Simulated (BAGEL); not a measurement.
# [SiH3]− (SMILES [SiH3-]) at RI-MP2/6-311G(d,p) (density fitting with svp-jkfit, cc-pvtz-ri for correlation)

What is the energy change on altering one bond length of [SiH3]− at RI-MP2/6-311G** (density fitting with svp-jkfit, cc-pvtz-ri for correlation)? 

The calculation is run with BAGEL 1.2.2.

12 further runs of the same task are left out: 5 that didn't finish, 7 set aside as unsound or not needed.

### 1 The structure to begin with

[SiH3]− has 4 atoms, charge -1, and is taken as a singlet. As SMILES, `[SiH3-]`. The coordinates come from a PBE0-D4/def2-TZVPD relaxation.

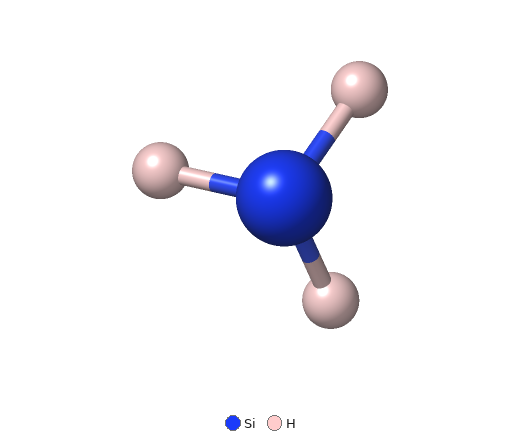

The structure, seen from a chosen angle (silicon blue, hydrogen pink).

### 2 A single-point energy at RI-MP2/6-311G(d,p) (density fitting with svp-jkfit, cc-pvtz-ri for correlation)

mp2.json

```json
{ "bagel": [

{
  "title": "molecule",
  "basis": "6-311gss.json",
  "df_basis": "svp-jkfit",
  "angstrom": true,
  "geometry": [
    { "atom": "Si", "xyz": [    0.539700,   -0.050700,   -0.300900 ] },
    { "atom": "H", "xyz": [    0.426600,    0.622300,    1.085900 ] },
    { "atom": "H", "xyz": [   -0.298500,   -1.283700,    0.106800 ] },
    { "atom": "H", "xyz": [   -0.667800,    0.712200,   -0.891800 ] }
  ]
},
{
  "title": "hf",
  "charge": -1,
  "maxiter": 100
},
{
  "title": "mp2",
  "charge": -1,
  "frozen": false,
  "aux_basis": "cc-pvtz-ri"
}

]}
```

The basis set 6-311G** is read from a file made from the Basis Set Exchange's data (not shown).

Launch:

```
$ BAGEL_NUM_THREADS=1 BAGEL mp2.json > mp2.out
```

Standard output:

```text
* using 1 threads per process

  ===============================================================
  ===============================================================

  *** Geometry ***

  { "atom" : "Si", "xyz" : [      1.019885,     -0.095809,     -0.568619 ] },
  { "atom" : "H", "xyz" : [      0.806157,      1.175977,      2.052054 ] },
  { "atom" : "H", "xyz" : [     -0.564083,     -2.425841,      0.201823 ] },
  { "atom" : "H", "xyz" : [     -1.261959,      1.345863,     -1.685258 ] },

  Number of auxiliary basis functions:      182

  Since a DF basis is specified, we compute 2- and 3-index integrals:
    o Being stored without compression. Storage requirement is 0.003 GB

  Number of basis functions:       44
  Number of electrons      :       17

    * METHOD: MOLECULE                             0.03

  *** RHF ***

  === Nuclear Repulsion ===
    15.0809836817

      * DIIS with orbital gradients will be used.

  === RHF iteration (6-311gss.json) ===
      0       -290.59886816          0.01361093           0.00
      1       -290.63308263          0.00414906           0.00
      2       -290.63574284          0.00112153           0.00
      3       -290.63625460          0.00029221           0.00
      4       -290.63629487          0.00007171           0.00
      5       -290.63629941          0.00001123           0.00
      6       -290.63629951          0.00000262           0.00
      7       -290.63629951          0.00000035           0.00
      8       -290.63629951          0.00000011           0.00
      9       -290.63629951          0.00000002           0.00
     10       -290.63629951          0.00000000           0.00
    * SCF iteration converged.

    * Permanent dipole moment:
           (    0.034404,    -0.003226,    -0.019334) a.u.

    * METHOD: HF                                   0.06

  *** RHF ***

  === Nuclear Repulsion ===
    15.0809836817

      * DIIS with orbital gradients will be used.

  === RHF iteration (6-311gss.json) ===
      0       -290.63629951          0.00000000           0.00
    * SCF iteration converged.

    * Permanent dipole moment:
           (    0.034404,    -0.003226,    -0.019334) a.u.

  === DF-MP2 calculation ===

  Number of auxiliary basis functions:      212

  Since a DF basis is specified, we compute 2- and 3-index integrals:
    o Being stored without compression. Storage requirement is 0.003 GB

  Number of basis functions:       44
  Number of electrons      :       17

    * 3-index integral transformation done
    * assembly done

      MP2 correlation energy:   -0.2419625082      0.03

      MP2 total energy:       -290.8782620200

    * METHOD: MP2                                  0.04

  ===============================================================
```

Wall time 0.24 s (1 thread of Arm Neoverse V1, shared host).

### 3 The distorted shape, same level

mp2.json

```json
{ "bagel": [

{
  "title": "molecule",
  "basis": "6-311gss.json",
  "df_basis": "svp-jkfit",
  "angstrom": true,
  "geometry": [
    { "atom": "Si", "xyz": [       0.660460,      -0.126997,      -0.241805 ] },
    { "atom": "H", "xyz": [       0.547360,       0.546003,       1.144995 ] },
    { "atom": "H", "xyz": [      -0.177740,      -1.359997,       0.165895 ] },
    { "atom": "H", "xyz": [      -0.667800,       0.712200,      -0.891800 ] }
  ]
},

{
  "title": "hf",
  "charge": -1,
  "maxiter": 100
},

{
  "title": "mp2",
  "charge": -1,
  "frozen": false,
  "aux_basis": "cc-pvtz-ri"
}

]}
```

The basis set 6-311G** is read from a file made from the Basis Set Exchange's data (not shown).

Launch:

```
$ BAGEL_NUM_THREADS=1 BAGEL mp2.json > mp2.out
```

Standard output:

```text
* using 1 threads per process

  ===============================================================
  ===============================================================

  *** Geometry ***

  { "atom" : "Si", "xyz" : [      1.248089,     -0.239990,     -0.456945 ] },
  { "atom" : "H", "xyz" : [      1.034360,      1.031796,      2.163727 ] },
  { "atom" : "H", "xyz" : [     -0.335880,     -2.570022,      0.313496 ] },
  { "atom" : "H", "xyz" : [     -1.261959,      1.345863,     -1.685258 ] },

  Number of auxiliary basis functions:      182

  Since a DF basis is specified, we compute 2- and 3-index integrals:
    o Being stored without compression. Storage requirement is 0.003 GB

  Number of basis functions:       44
  Number of electrons      :       17

    * METHOD: MOLECULE                             0.03

  *** RHF ***

  === Nuclear Repulsion ===
    14.6225108282

      * DIIS with orbital gradients will be used.

  === RHF iteration (6-311gss.json) ===
      0       -290.59635275          0.01284383           0.00
      1       -290.62814331          0.00395237           0.00
      2       -290.63070279          0.00108209           0.00
      3       -290.63120638          0.00028450           0.00
      4       -290.63124738          0.00007571           0.00
      5       -290.63125245          0.00001220           0.00
      6       -290.63125256          0.00000296           0.00
      7       -290.63125256          0.00000061           0.00
      8       -290.63125256          0.00000021           0.00
      9       -290.63125256          0.00000004           0.00
     10       -290.63125256          0.00000001           0.00
     11       -290.63125256          0.00000000           0.00
    * SCF iteration converged.

    * Permanent dipole moment:
           (   -0.156284,     0.124320,    -0.126406) a.u.

    * METHOD: HF                                   0.06

  *** RHF ***

  === Nuclear Repulsion ===
    14.6225108282

      * DIIS with orbital gradients will be used.

  === RHF iteration (6-311gss.json) ===
      0       -290.63125256          0.00000000           0.00
    * SCF iteration converged.

    * Permanent dipole moment:
           (   -0.156284,     0.124320,    -0.126406) a.u.

  === DF-MP2 calculation ===

  Number of auxiliary basis functions:      212

  Since a DF basis is specified, we compute 2- and 3-index integrals:
    o Being stored without compression. Storage requirement is 0.003 GB

  Number of basis functions:       44
  Number of electrons      :       17

    * 3-index integral transformation done
    * assembly done

      MP2 correlation energy:   -0.2413632541      0.03

      MP2 total energy:       -290.8726158181

    * METHOD: MP2                                  0.04

  ===============================================================
```

Run time: 0.24 s. Hardware: 1 thread of Arm Neoverse V1, shared host.

### 4 Summary of results

At RI-MP2/6-311G** (density fitting with svp-jkfit, cc-pvtz-ri for correlation):

| quantity | value |
| --- | --- |
| first shape: total energy | -290.87826 Eh |
| first shape: correlation energy | -242.0 mEh |
| distorted shape: total energy | -290.87262 Eh |
| distorted shape: correlation energy | -241.4 mEh |
| energy change with the Si1–H4 bond stretched from 1.546 to 1.700 Å | 0.154 eV |

What this shows: With the Si1–H4 bond stretched from 1.546 to 1.700 Å the energy rises by 0.15 eV (3.5 kcal/mol). The first shape isn't relaxed at this level, so the change isn't measured from a minimum.
